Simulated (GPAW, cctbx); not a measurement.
# What bonds do to a routine refinement of YS

YS (space group Fm3̄m, No. 225); a = 5.525 Å. X-ray intensities were simulated from a density by PBE in GPAW (a 450 eV cutoff and 6 × 6 × 6 k-points), with known thermal motion and noise (60,000 counts for the strongest reflection, and 1.5 % on top), and then refined in cctbx with spherical atoms, as is usual. The goodness of fit tells how far the misfit exceeds the noise, for three ranges of the data; d is the spacing of the reflecting planes.

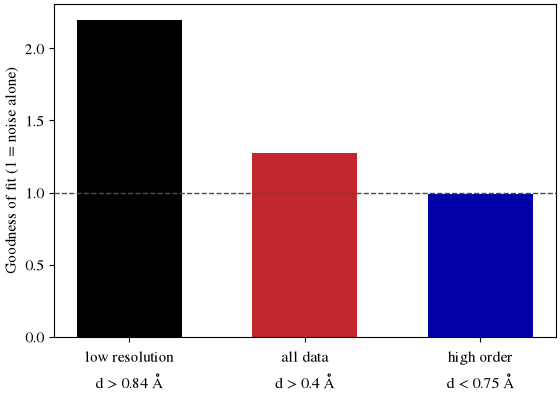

With the low-resolution data alone the goodness of fit is 2.2, with the high-order data 1.0. Electrons moved by bonding scatter mostly to low angles, and spherical atoms can't follow them there. In all three fits the displacement parameters stay within 5 % or three standard uncertainties of the true ones.

Wall times of the underlying runs (YS), on shared hosts:

| program | run | level | atoms | k-mesh | cutoff | hardware | runs | wall time |
| --- | --- | --- | --- | --- | --- | --- | --- | --- |
| GPAW | SCF and density | PBE | 2 | 6×6×6 | 450 eV | 4 MPI ranks of Arm Neoverse V2 | 1 | 4.4 s |
| cctbx | simulated reflections | – | – | – | – | 1 thread of Arm Neoverse V2 | 1 | 0.27 s |
| cctbx | refinement | – | – | – | – | 1 thread of Arm Neoverse V2 | 3 | 0.38 to 0.42 s each |

Each time is that of one step. Some steps read the files of earlier runs, which need not all be listed here.
